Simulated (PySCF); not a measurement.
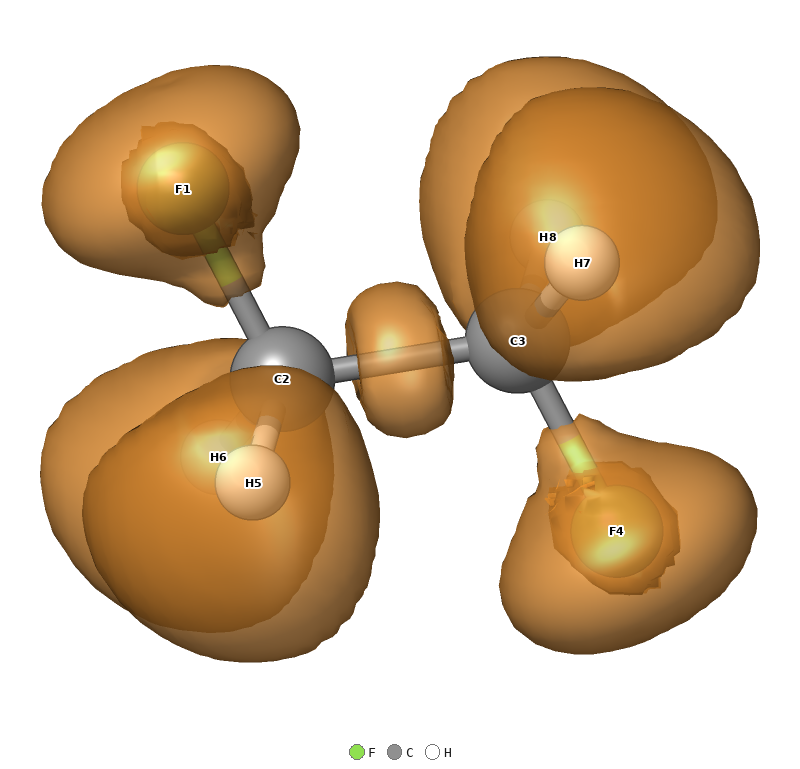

Figure. C₂H₄F₂. Isosurface of the ELF at 0.75 (orange), seen across its widest extent. Only the valence region is drawn (cores and ρ < 0.01 e/Å³ removed).

Geometry: PBE0-D3(BJ)/def2-SVP.

These are results of PySCF, wB97X-D/pcSseg-1, SCF density, gas phase, non-relativistic, not measurements.

```xyz
8

F     0.0530    1.2047    1.2862
C     0.1296   -0.0478    0.7405
C    -0.1275    0.0502   -0.7468
F    -0.0520   -1.2025   -1.2924
H     1.1311   -0.4713    0.9271
H    -0.6201   -0.7039    1.2144
H     0.6227    0.7055   -1.2211
H    -1.1286    0.4745   -0.9332
```

> Describe the localisation domains.

The ELF exceeds this value in one region between bonded C–C atoms (shared pairs), four regions around hydrogen nuclei and two regions on F in which the atom's valence shell and bonds are merged.

Values along some short contacts:
C–F (1.37 Å): the ELF peaks at about 0.85 between the atoms: a shared but strongly polarised pair. C–C (1.51 Å): the ELF peaks at about 1 between the atoms, as expected for a shared electron pair.

Time and hardware: the wB97X-D/pcSseg-1 NMR shielding run behind this (8 atoms in its input) took 5.1 s of wall time on one thread of AMD EPYC 9R14, with a peak memory of 0.44 GiB. The host was shared with other jobs, which can slow a run.
